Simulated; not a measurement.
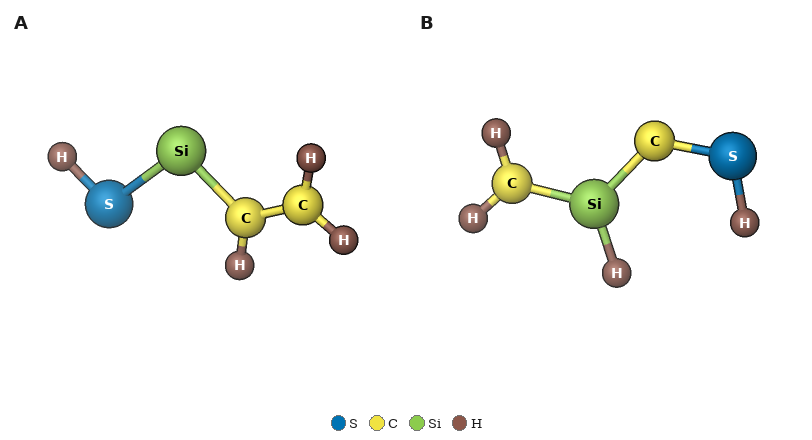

2 stationary structures of one formula. Geometries: PBE0-D4/def2-TZVP. Electronic energies: RHF-CCSD(T) (frozen core)/def2-TZVPP, without zero-point energy. No frequency run is at hand to confirm each as a minimum. Each is one conformer, not always the lowest.

**Rank them by energy, lowest first.**

A is lowest (Cs); B lies 73.0 kcal/mol above it (Cs).

Of two timed runs behind this (CCSD(T)/def2-TZVPP), the shorter took 51 s of wall time and the longer 87 s, on 2 threads of Arm Neoverse V2 or Intel Xeon Platinum 8488C. Shared hosts; development build.
